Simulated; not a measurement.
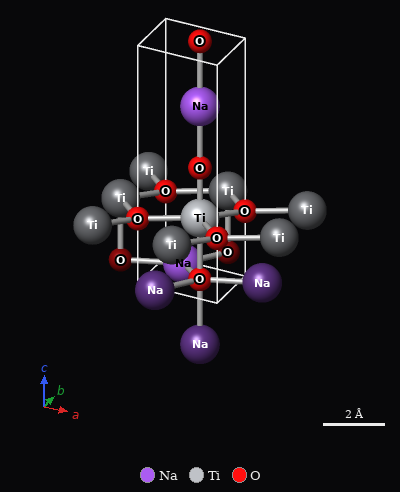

Fig. 1: The structure as given in the input (ball-and-stick view of the cell of the calculation, seen slightly off an axis; neighbours outside the cell are drawn fainter). An atom can appear more than once, as a periodic image.

## Geometry relaxation of Na$_{2}$TiO$_{3}$ (part 1 of 2)

Na$_{2}$TiO$_{3}$ (6 atoms in the cell), computed with DFT PBE, scalar-relativistic, plane waves, PAW, no spin polarisation.

The structure was made by a generator, so it may or may not be a known phase.

### Log
```
Engine: dft, aarch64-unknown-linux-gnu
Pseudopotentials: kind: paw
Pseudopotential: Na, paw, valence charge 9, recommended cutoff 420 eV (normal), Na.paw
Pseudopotential: Ti, paw, valence charge 12, recommended cutoff 420 eV (normal), Ti.paw
Pseudopotential: O, paw, valence charge 6, recommended cutoff 420 eV (normal), O.paw
Functional definition: PBE
  parameter kappa = 0.804
  parameter beta = 0.06672455060314922
  exchange = pbe_x(kappa = kappa, mu = beta*pi^2/3)
  correlation = pbe_c(beta = beta)
Crystal: 6 atoms, lattice volume = 93.633 Å³
Basis set: ecut = 420 eV, 1791 PW (Γ), exchange–correlation on 50×50×108 points (8 copies of the dense FFT grid, shifted against one another)
Bands: 30, of which v1, the nominal top of the filled ones, is band 24 counted from 1 (23 counted from 0)
Symmetry: 6 space group operations
Space group: P3m1 (ITA 156), of the structure as read, at distance tolerance 4.5e-5 Å
k-points: 69 of 576 (time reversal used)
Non-local potential: Na, projectors of the file, l = 0: 3, l = 1: 2, l = 2: 1
Non-local potential: Ti, projectors of the file, l = 0: 3, l = 1: 2, l = 2: 3, l = 3: 1
Non-local potential: O, projectors of the file, l = 0: 2, l = 1: 2, l = 2: 1
PAW form: soft (Blöchl's): semilocal exchange-correlation on the pseudo side does not see the compensation charge
PAW one-centre angular grid: Na, 110 points (default); XC on 64 Gauss nodes
PAW one-centre angular grid: Ti, 590 points (default); XC on 64 Gauss nodes
PAW one-centre angular grid: O, 110 points (default); XC on 64 Gauss nodes
Initial density: superposition of atomic densities (neutral atoms: chi_scale 0, normalization atom), corrected by the library's trained network
Initial wavefunctions: pseudopotential atomic-orbital guess
Functional: x = pbe(κ = 0.804, μ = 0.2195149727645171), c = pbe(β = 0.06672455060314922)
SCF iter   1: F=—  HF=-7178.183114 eV  |F-HF|=—  |Δ(HF+E_count)|=         —  Δρ=8.52e-3  dr2=1.40e-1  ethr=1.77e-3  ⟨swp⟩=6.1  Hψ=8680  notcnv=0  defer=3
preconditioner: auto → Resta (q_TF=auto, 2.441 Å⁻¹)  ε∞=3.4  [insulator: Δε(μ)=1.473 eV  Ē_g=14.757 eV  σ=0.020 eV  W_gap=1.00  n_scr=24 (ndim 8)  ℏωp=23.0 eV  f_vac=0.233  D(μ)=0.00/eV (n_scr^D=0)  ε∞_Penn≈3.4]
SCF iter   2: F=—  HF=-7178.171045 eV  |F-HF|=—  |Δ(HF+E_count)|=   1.21e-2  Δρ=8.66e-3  dr2=7.49e-2  ethr=2.92e-4  ⟨swp⟩=2.0  Hψ=3212  notcnv=0  defer=94
SCF iter   3: F=—  HF=-7178.161699 eV  |F-HF|=—  |Δ(HF+E_count)|=   9.35e-3  Δρ=2.47e-3  dr2=1.15e-2  ethr=1.56e-4  ⟨swp⟩=2.0  Hψ=2917  notcnv=0  defer=94
SCF iter   4: F=—  HF=-7178.161291 eV  |F-HF|=—  |Δ(HF+E_count)|=   4.07e-4  Δρ=1.72e-3  dr2=5.24e-3  ethr=2.40e-5  ⟨swp⟩=2.0  Hψ=2875  notcnv=0  defer=94
SCF iter   5: F=—  HF=-7178.161104 eV  |F-HF|=—  |Δ(HF+E_count)|=   1.87e-4  Δρ=5.32e-4  dr2=4.17e-4  ethr=1.09e-5  ⟨swp⟩=2.0  Hψ=2843  notcnv=0  defer=94
SCF iter   6: F=—  HF=-7178.161288 eV  |F-HF|=—  |Δ(HF+E_count)|=   1.84e-4  Δρ=2.31e-4  dr2=7.16e-5  ethr=8.68e-7  ⟨swp⟩=2.0  Hψ=2778  notcnv=0  defer=94
SCF iter   7: F=—  HF=-7178.160955 eV  |F-HF|=—  |Δ(HF+E_count)|=   3.33e-4  Δρ=1.81e-4  dr2=2.85e-5  ethr=1.49e-7  ⟨swp⟩=2.0  Hψ=3196  notcnv=0  defer=94
SCF iter   8: F=—  HF=-7178.160954 eV  |F-HF|=—  |Δ(HF+E_count)|=   1.51e-6  Δρ=4.14e-5  dr2=2.24e-6  ethr=5.94e-8  ⟨swp⟩=2.0  Hψ=2769  notcnv=0  defer=94
SCF iter   9: F=—  HF=-7178.160955 eV  |F-HF|=—  |Δ(HF+E_count)|=   1.69e-6  Δρ=2.25e-5  dr2=9.03e-7  ethr=4.67e-9  ⟨swp⟩=2.0  Hψ=2599  notcnv=0  defer=94
SCF iter  10: F=-7178.160955 eV  HF=-7178.160955 eV  |F-HF|=1.70e-8  |Δ(HF+E_count)|=   5.33e-8  Δρ=6.03e-6  dr2=5.69e-8  ethr=2.08e-10  ⟨swp⟩=10.5  Hψ=12912  notcnv=0
SCF 1 converged in 10 iterations: F = -7178.160955 eV  dr2 = 5.69e-8
  greatest PAW one-centre occupation: 1.001 electrons in one spin orbital (limit 2), on the Na atom at site 1 (counted from 0), in its partial waves of l = 1
relax step   1: F+E_penalty+E_count = -7178.16095543 eV  Δ(F+E_penalty+E_count) = +0.000e0 eV  max|allowed force component| = 6.790e-3 eV/Å  Δτ_max = 0.0000 Å  P = -0.008 GPa  Ω = 93.633 Å³  (10 SCF iters, dr2 threshold 1.00e-7 eV, accepted)
Crystal: 6 atoms, lattice volume = 93.597 Å³
Initial density: handed on by an earlier stage of this run
Initial wavefunctions: those handed on with the density
iter 1 solved again at ethr=5.77e-8 eV; its pass at ethr=3.10e-3 eV (dr2=2.77e-5 eV) is discarded
SCF iter   1: F=—  HF=-7178.161647 eV  |F-HF|=—  |Δ(HF+E_count)|=         —  Δρ=1.90e-4  dr2=2.85e-5  ethr=5.77e-8  ⟨swp⟩=2.0  Hψ=9273  notcnv=0
preconditioner: auto → Resta (q_TF=auto, 2.441 Å⁻¹)  ε∞=3.5  [insulator: Δε(μ)=1.221 eV  Ē_g=14.575 eV  σ=0.020 eV  W_gap=1.00  n_scr=24 (ndim 8)  ℏωp=23.0 eV  f_vac=0.239  D(μ)=0.00/eV (n_scr^D=0)  ε∞_Penn≈3.5]
SCF iter   2: F=—  HF=-7178.161275 eV  |F-HF|=—  |Δ(HF+E_count)|=   3.72e-4  Δρ=1.10e-4  dr2=1.42e-5  ethr=5.77e-8  ⟨swp⟩=2.0  Hψ=3657  notcnv=0
SCF iter   3: F=—  HF=-7178.161274 eV  |F-HF|=—  |Δ(HF+E_count)|=   1.29e-6  Δρ=7.17e-5  dr2=5.05e-6  ethr=2.95e-8  ⟨swp⟩=2.0  Hψ=2791  notcnv=0
SCF iter   4: F=—  HF=-7178.161273 eV  |F-HF|=—  |Δ(HF+E_count)|=   5.76e-7  Δρ=3.04e-5  dr2=8.20e-7  ethr=1.05e-8  ⟨swp⟩=2.0  Hψ=2166  notcnv=0
SCF iter   5: F=-7178.161273 eV  HF=-7178.161273 eV  |F-HF|=2.64e-9  |Δ(HF+E_count)|=   7.14e-8  Δρ=9.54e-6  dr2=1.09e-7  ethr=6.66e-10  ⟨swp⟩=8.9  Hψ=12775  notcnv=0
SCF 2 converged in 5 iterations: F = -7178.161273 eV  dr2 = 1.09e-7
relax step   2: F+E_penalty+E_count = -7178.16127341 eV  Δ(F+E_penalty+E_count) = -3.180e-4 eV  max|allowed force component| = 6.712e-3 eV/Å  Δτ_max = 0.0007 Å  P = -0.005 GPa  Ω = 93.597 Å³  energy of the carried Pulay correction = +8.267e-5 eV  (5 SCF iters, dr2 threshold 3.20e-7 eV, accepted)
Crystal: 6 atoms, lattice volume = 93.556 Å³
Basis set: ecut = 420 eV, 1779 PW (Γ), exchange–correlation on 50×50×108 points (8 copies of the dense FFT grid, shifted against one another)
iter 1 solved again at ethr=1.68e-7 eV; its pass at ethr=3.10e-3 eV (dr2=8.05e-5 eV) is discarded
SCF iter   1: F=—  HF=-7178.161831 eV  |F-HF|=—  |Δ(HF+E_count)|=         —  Δρ=2.97e-4  dr2=8.35e-5  ethr=1.68e-7  ⟨swp⟩=2.0  Hψ=9275  notcnv=0
preconditioner: auto → Resta (q_TF=auto, 2.441 Å⁻¹)  ε∞=3.5  [insulator: Δε(μ)=1.220 eV  Ē_g=14.576 eV  σ=0.020 eV  W_gap=1.00  n_scr=24 (ndim 8)  ℏωp=23.0 eV  f_vac=0.238  D(μ)=0.00/eV (n_scr^D=0)  ε∞_Penn≈3.5]
SCF iter   2: F=—  HF=-7178.161471 eV  |F-HF|=—  |Δ(HF+E_count)|=   3.60e-4  Δρ=1.67e-4  dr2=2.96e-5  ethr=1.68e-7  ⟨swp⟩=2.0  Hψ=3174  notcnv=0
SCF iter   3: F=—  HF=-7178.161468 eV  |F-HF|=—  |Δ(HF+E_count)|=   2.49e-6  Δρ=1.28e-4  dr2=1.93e-5  ethr=6.16e-8  ⟨swp⟩=2.0  Hψ=2828  notcnv=0
SCF iter   4: F=—  HF=-7178.161466 eV  |F-HF|=—  |Δ(HF+E_count)|=   2.58e-6  Δρ=4.17e-5  dr2=1.84e-6  ethr=4.02e-8  ⟨swp⟩=2.0  Hψ=2319  notcnv=0
SCF iter   5: F=—  HF=-7178.161466 eV  |F-HF|=—  |Δ(HF+E_count)|=   1.44e-7  Δρ=1.67e-5  dr2=3.36e-7  ethr=3.83e-9  ⟨swp⟩=2.0  Hψ=2463  notcnv=0
SCF iter   6: F=-7178.161466 eV  HF=-7178.161466 eV  |F-HF|=1.90e-8  |Δ(HF+E_count)|=   2.56e-8  Δρ=7.43e-6  dr2=5.26e-8  ethr=1.80e-10  ⟨swp⟩=7.6  Hψ=11078  notcnv=0
SCF 3 converged in 6 iterations: F = -7178.161466 eV  dr2 = 5.26e-8
relax step   3: F+E_penalty+E_count = -7178.16146569 eV  Δ(F+E_penalty+E_count) = -1.923e-4 eV  max|allowed force component| = 5.469e-3 eV/Å  Δτ_max = 0.0017 Å  P = -0.003 GPa  Ω = 93.556 Å³  energy of the carried Pulay correction = +1.748e-4 eV  (6 SCF iters, dr2 threshold 8.66e-8 eV, accepted)
Basis set: ecut = 420 eV, 1779 PW (Γ), exchange–correlation on 50×50×120 points (8 copies of the dense FFT grid, shifted against one another)
Initial wavefunctions: pseudopotential atomic-orbital guess (no wavefunctions were taken with the density)
iter 1 solved again at ethr=5.61e-8 eV; its pass at ethr=3.10e-3 eV (dr2=2.69e-5 eV) is discarded
SCF iter   1: F=—  HF=-7178.161739 eV  |F-HF|=—  |Δ(HF+E_count)|=         —  Δρ=3.94e-5  dr2=2.06e-7  ethr=5.61e-8  ⟨swp⟩=3.2  Hψ=14061  notcnv=0
preconditioner: auto → Resta (q_TF=auto, 2.441 Å⁻¹)  ε∞=3.5  [insulator: Δε(μ)=1.219 eV  Ē_g=14.574 eV  σ=0.020 eV  W_gap=1.00  n_scr=24 (ndim 8)  ℏωp=23.0 eV  f_vac=0.237  D(μ)=0.00/eV (n_scr^D=0)  ε∞_Penn≈3.5]
SCF iter   2: F=—  HF=-7178.161268 eV  |F-HF|=—  |Δ(HF+E_count)|=   4.71e-4  Δρ=2.28e-5  dr2=1.69e-7  ethr=4.29e-10  ⟨swp⟩=3.0  Hψ=4764  notcnv=0
SCF iter   3: F=—  HF=-7178.161274 eV  |F-HF|=—  |Δ(HF+E_count)|=   6.25e-6  Δρ=1.46e-5  dr2=2.69e-8  ethr=3.52e-10  ⟨swp⟩=2.0  Hψ=2760  notcnv=0
SCF iter   4: F=—  HF=-7178.161281 eV  |F-HF|=—  |Δ(HF+E_count)|=   6.43e-6  Δρ=5.52e-6  dr2=8.66e-9  ethr=5.61e-11  ⟨swp⟩=2.9  Hψ=3595  notcnv=0
SCF iter   5: F=—  HF=-7178.161281 eV  |F-HF|=—  |Δ(HF+E_count)|=   8.91e-7  Δρ=3.10e-6  dr2=1.18e-8  ethr=1.80e-11  ⟨swp⟩=2.0  Hψ=2829  notcnv=0
SCF iter   6: F=—  HF=-7178.161281 eV  |F-HF|=—  |Δ(HF+E_count)|=   2.32e-8  Δρ=1.54e-6  dr2=2.08e-9  ethr=1.80e-11  ⟨swp⟩=2.0  Hψ=2718  notcnv=0
SCF iter   7: F=—  HF=-7178.161281 eV  |F-HF|=—  |Δ(HF+E_count)|=   1.99e-8  Δρ=7.17e-7  dr2=2.63e-10  ethr=4.34e-12  ⟨swp⟩=2.0  Hψ=2341  notcnv=0
SCF iter   8: F=—  HF=-7178.161281 eV  |F-HF|=—  |Δ(HF+E_count)|=   7.49e-9  Δρ=3.66e-7  dr2=7.58e-11  ethr=1.00e-12  ⟨swp⟩=2.0  Hψ=2650  notcnv=0
SCF iter   9: F=-7178.161281 eV  HF=-7178.161281 eV  |F-HF|=7.28e-12  |Δ(HF+E_count)|=   1.22e-9  Δρ=1.12e-7  dr2=5.79e-12  ethr=1.00e-12  ⟨swp⟩=5.6  Hψ=8189  notcnv=0
SCF 4 converged in 9 iterations: F = -7178.161281 eV  dr2 = 5.79e-12
relax step   4: F+E_penalty+E_count = -7178.16128144 eV  Δ(F+E_penalty+E_count) = +1.842e-4 eV  max|allowed force component| = 5.300e-3 eV/Å  Δτ_max = 0.0000 Å  P = -0.006 GPa  Ω = 93.556 Å³  stress off target by 8.29e-3 GPa  SCF on the basis re-selected at this cell (its energy is not comparable with the rows above)  (9 SCF iters)
```

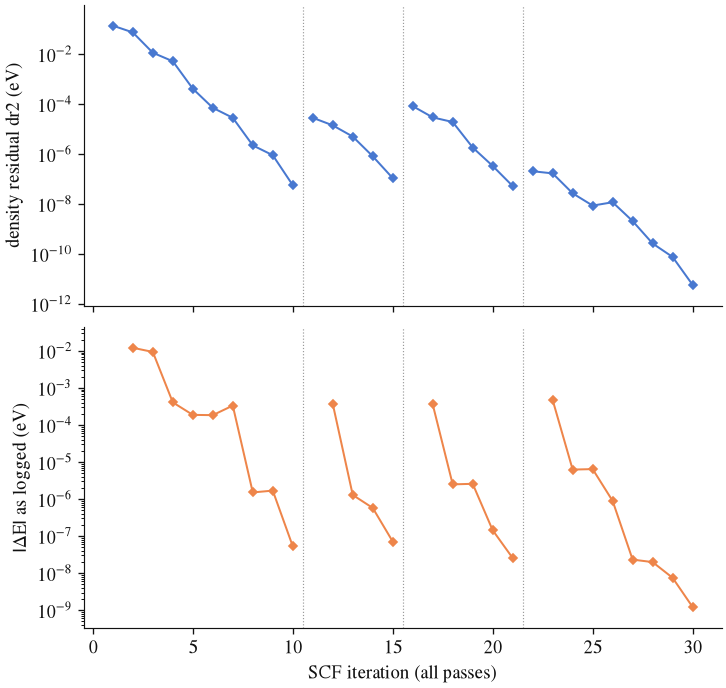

Fig. 2: Convergence of the self-consistent field: density residual dr2 and size of the energy change against the SCF iteration. The dotted lines part the SCF passes of the relaxation: geometry steps, rejected trials and re-solves on a re-selected basis. The passes take 10, 5, 6 and 9 iterations.

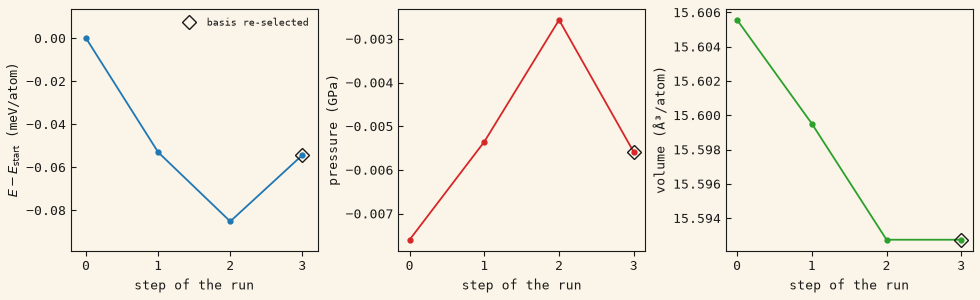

Fig. 3: Progress of the relaxation, step by step (the first geometry is step 0 here and step 1 in the log). The energy falls by 0.1 meV per atom in 2 geometry steps. Largest force component: 0.0068 eV/Å at the start, 0.0053 eV/Å at the end. The pressure goes from −0.01 to −0.01 GPa. No atom moves by more than 0.005 Å relative to the cell. Cell: a = b 3.659 → 3.654 Å (−0.1 %), c 8.075 → 8.089 Å (+0.2 %). Volume −0.1 %. Distances before and after: Na1–O5 2.207 → 2.213 Å. The space group stays P3m1 (No. 156). A last SCF at the same geometry on a re-selected plane-wave basis shifts the energy by +0.0 meV per atom. (Atoms are counted from 1 in the order of the input.)

Time and hardware: a run of the PBE cell relaxation behind this (6 atoms in its input) needed 90 s on one thread of Arm Neoverse V2, with a peak memory of 0.44 GiB. Command: `dft run input.yaml --threads 1 --pin off --max-ram 2560MiB --backend cpu --events-out ev --progress --plain --runs-dir out`. The host was shared, and the program was a development build.
